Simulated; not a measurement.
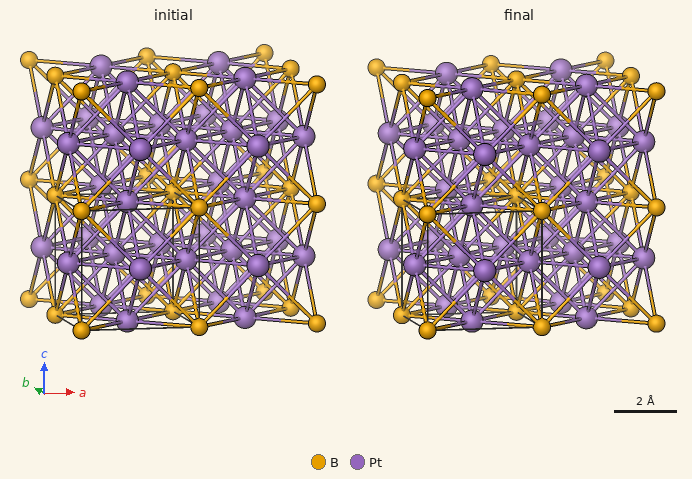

The structure of crystalline BPt$_{3}$ (built on the Cu3Au (L1_2)_221 type) (coarse preliminary run) before (left) and after (right) a relaxation, at one scale.

A ball-and-stick model of the cell of the calculation, repeated 2 × 2 × 2 with one cell outlined, seen slightly off an axis.

Case: Cu3Au (L1_2) type (Pm-3m, No. 221).

The calculation used DFT PBE, scalar-relativistic, plane waves, PAW. (plane-wave cutoff 420 eV; k-point mesh 4 × 4 × 4; occupations gaussian; smearing width 0.1 eV; no spin polarisation; cell and atoms relaxed; force threshold 0.04 eV/Å; at most 70 steps)

**What changed between the two?**

After 3 accepted moves (4 points after the start) the energy has fallen by 71.0 meV per atom. All forces vanish by symmetry, so only the cell relaxes. The pressure goes from −16.71 to −0.36 GPa. The SCF was repeated once at an unchanged geometry on a basis and grid sized afresh for the cell, which shifted the energy by 0.7 meV per atom at most. No atom moves by more than 0.005 Å relative to the cell. The drawn cell changes as follows: a = b = c 3.925 → 3.817 Å (−2.8 %); the volume changes by −8.1 %. Some distances before and after: B–Pt 2.776 → 2.699 Å, Pt–Pt 2.776 → 2.699 Å. The space group stays Pm-3m (No. 221). Cost: 6.9 s on 1 thread of Arm Neoverse V1, with other jobs on the host, peak memory 0.3 GiB.

Limits of the set-up: the k-point mesh is coarse for a cell with partly filled bands.
